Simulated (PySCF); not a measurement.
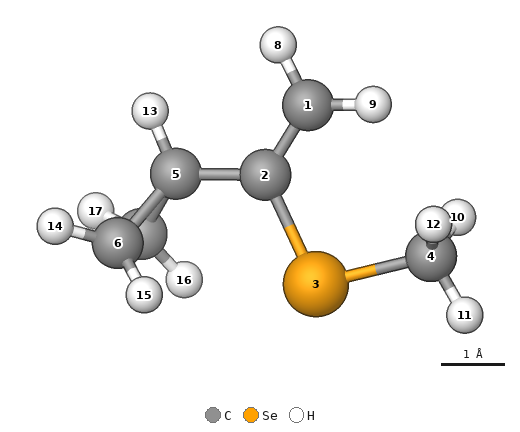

The input geometry (ball-and-stick view, seen at a tilt; atoms are numbered from 1 in the order of the input). Bond lengths as drawn: C–C 1.33 to 1.51 Å, C–H 1.07 to 1.09 Å and C–Se 1.93 to 1.94 Å.

# NMR shielding calculation of C$_{6}$H$_{10}$Se

The run: NMR shielding calculation of C$_{6}$H$_{10}$Se. Method and program: GIAO PBE0/pcSseg-1 NMR shielding, non-relativistic, gas phase (PySCF 2.14.0).

The geometry comes from this level: GFN2-xTB. Figures and captions count atoms from 1; the log counts them from 0 in places.

## Input
```
{"job": {"kind": "nmr", "xc": "PBE0", "basis": "pcSseg-1"}, "charge": 0, "multiplicity": 1}
C      0.230930     1.805295    -0.038984
C     -0.053092     0.514726     0.094764
Se     1.320003    -0.828574     0.254958
C      2.935041     0.241517     0.094736
C     -1.441047     0.012338     0.128810
C     -1.819410    -1.188522     0.952315
C     -1.814179    -1.285957    -0.535616
H     -0.557521     2.534451    -0.128391
H      1.233038     2.193151    -0.067024
H      2.944266     0.750339    -0.866110
H      3.768909    -0.453947     0.152884
H      2.988663     0.951864     0.916123
H     -2.171579     0.811948     0.074102
H     -2.765071    -1.167362     1.472438
H     -1.029776    -1.691772     1.494064
H     -1.020136    -1.854183    -1.000048
H     -2.756038    -1.333283    -1.060547
```

The first line tells a small driver script what to run in PySCF; the rest is the geometry in Å.

Run on 1 CPU thread, shared host.

Run as:
```bash
OMP_NUM_THREADS=1 python <driver script> task.json out
```

## Log
```
coarse grid: 63136 points
cycle   1  E = -2635.2472824738  dE = -1.297e-01  |g| = 7.551e-01  |ddm| = 3.866e+00
cycle   2  E = -2635.2434236448  dE =  3.859e-03  |g| = 5.753e-01  |ddm| = 7.225e-01
cycle   3  E = -2635.2896160558  dE = -4.619e-02  |g| = 1.549e-01  |ddm| = 5.350e-01
cycle   4  E = -2635.2949253206  dE = -5.309e-03  |g| = 5.475e-02  |ddm| = 2.155e-01
cycle   5  E = -2635.2957218548  dE = -7.965e-04  |g| = 1.303e-02  |ddm| = 6.458e-02
cycle   6  E = -2635.2957657697  dE = -4.391e-05  |g| = 3.303e-03  |ddm| = 1.688e-02
cycle   7  E = -2635.2957684410  dE = -2.671e-06  |g| = 1.202e-03  |ddm| = 4.352e-03
final grid: 134048 points
cycle   8  E = -2635.2957673007  dE =  3.044e-07  |g| = 1.732e-03  |ddm| = 3.458e-03
cycle   9  E = -2635.2957662754  dE =  1.025e-06  |g| = 2.651e-03  |ddm| = 3.931e-03
cycle  10  E = -2635.2957680215  dE = -1.746e-06  |g| = 2.637e-04  |ddm| = 2.485e-03
cycle  11  E = -2635.2957680393  dE = -1.788e-08  |g| = 2.865e-05  |ddm| = 2.479e-04
cycle  12  E = -2635.2957680395  dE = -2.083e-10  |g| = 1.017e-05  |ddm| = 4.652e-05
```

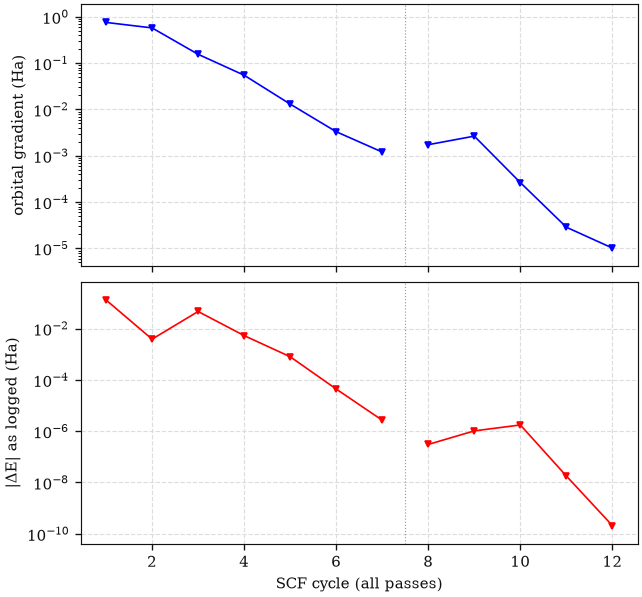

Convergence of the self-consistent field: orbital gradient and size of the energy change against the SCF cycle. The dotted line marks the change from a coarse to the final integration grid. The first 7 cycles use a coarse grid, the final grid takes over at cycle 8, and the field converges after 12 cycles in all.

```
converged SCF energy = -2635.2957680395

GIAO shielding tensors (ppm)
atom      isotropic    diamagn.    paramagn.     s11        s22        s33       span
  0 C       76.876     253.183    -176.307    -24.895     97.337    158.185    183.080
  1 C       21.704     256.517    -234.814    -83.302     23.279    125.134    208.436
  2 Se    1586.174    2999.758   -1413.584   1225.730   1458.962   2073.829    848.099
  3 C      173.766     248.927     -75.160    164.856    170.861    185.582     20.725
  4 C      163.723     245.846     -82.123    124.899    142.937    223.334     98.434
  5 C      177.500     254.440     -76.940    149.446    173.382    209.673     60.228
  6 C      177.081     253.235     -76.154    148.770    172.843    209.630     60.860
  7 H       25.952      31.703      -5.751     22.736     24.285     30.835      8.099
  8 H       27.114      33.005      -5.891     23.499     24.843     33.001      9.502
  9 H       29.617      30.386      -0.769     23.667     26.838     38.346     14.678
 10 H       29.845      28.485       1.360     23.845     26.651     39.040     15.195
 11 H       29.570      30.049      -0.478     23.602     26.748     38.361     14.759
 12 H       29.883      32.316      -2.434     22.625     28.034     38.988     16.363
 13 H       31.055      30.362       0.694     24.967     26.434     41.764     16.797
 14 H       30.845      31.769      -0.925     23.055     31.479     38.000     14.946
 15 H       30.797      31.508      -0.711     23.102     31.348     37.941     14.839
 16 H       31.076      30.361       0.715     25.025     26.439     41.763     16.738
```

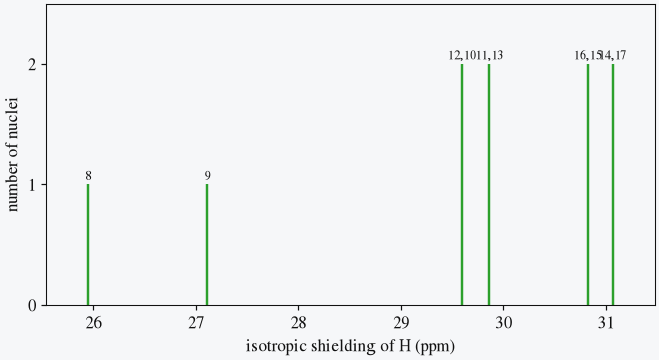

Isotropic shieldings of the hydrogen nuclei in this fixed geometry, labelled by atom number; shielding grows to the right, so chemical shift grows to the left. The least shielded is H8 (26.0 ppm), the most shielded H17 (31.1 ppm).

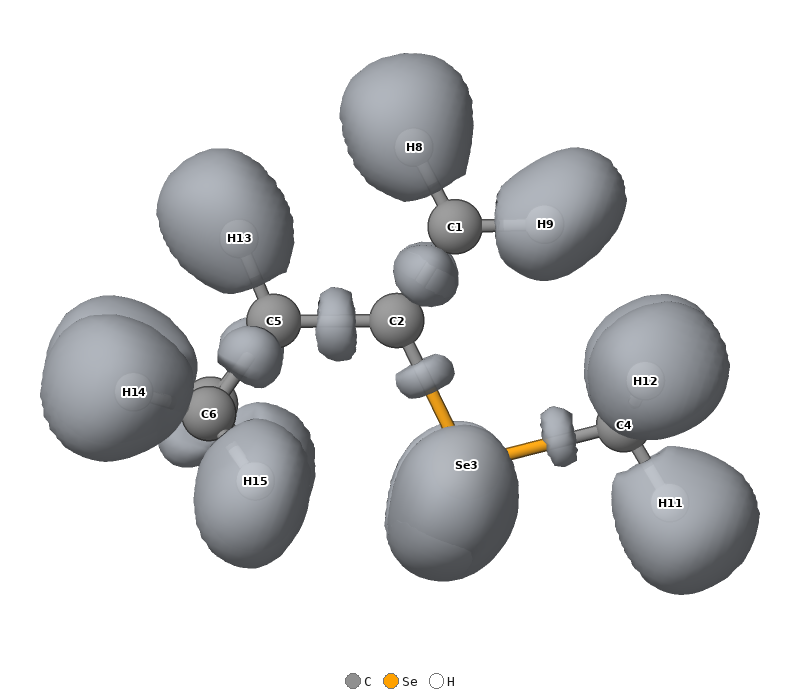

Isosurface of the electron localisation function at 0.8 (grey), seen face on. Only the valence region is drawn (cores and ρ < 0.01 e/Å³ removed). Profiles from the grid: C–C (1.33 Å): the ELF peaks at about 0.90 between the atoms; a double or triple bond. C–Se (1.93 Å): the ELF peaks at about 0.90 between the atoms, which marks localised, shared-pair bonding.

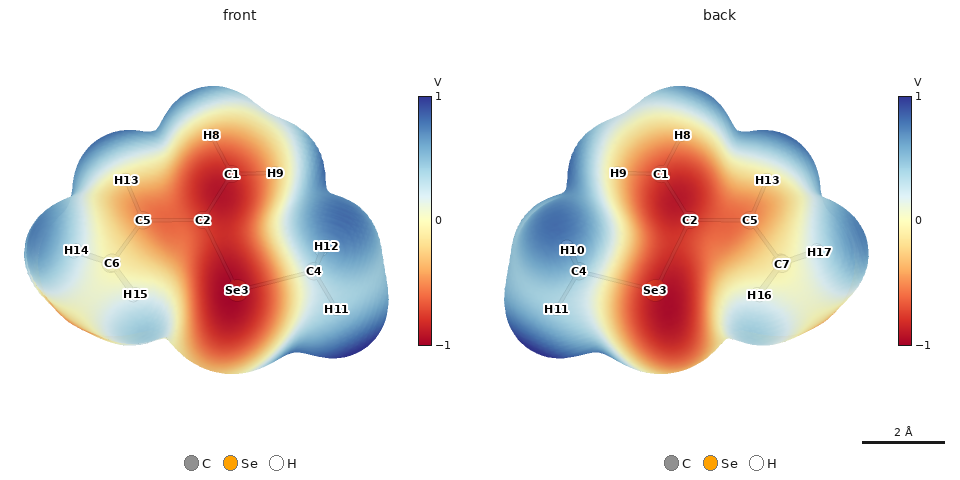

The molecular electrostatic potential painted on the density surface at 0.002 e/bohr³, seen face on and from behind; the colour scale runs from red (negative) to blue (positive). A positive charge is drawn to the negative regions and a negative charge to the positive ones.

## Key numbers

```json
{"quantity": "outcome", "value": "converged"}
{"quantity": "total energy", "value": "−2635.295768 hartree"}
{"quantity": "HOMO", "value": "−5.92 eV"}
{"quantity": "LUMO", "value": "0.43 eV"}
{"quantity": "dipole moment", "value": "0.69 D"}
{"quantity": "isotropic shielding, C", "value": "21.7 to 177.5 ppm"}
{"quantity": "isotropic shielding, Se", "value": "1586.2 ppm"}
{"quantity": "isotropic shielding, H", "value": "26.0 to 31.1 ppm"}
{"quantity": "wall time", "value": "42 s"}
{"quantity": "peak memory", "value": "0.87 GiB"}
```

## Notes

Spin–orbit coupling is left out, which matters for the heavy atoms.

Hardware used: one thread of Intel Xeon Platinum 8488C. The machine was shared with other jobs.
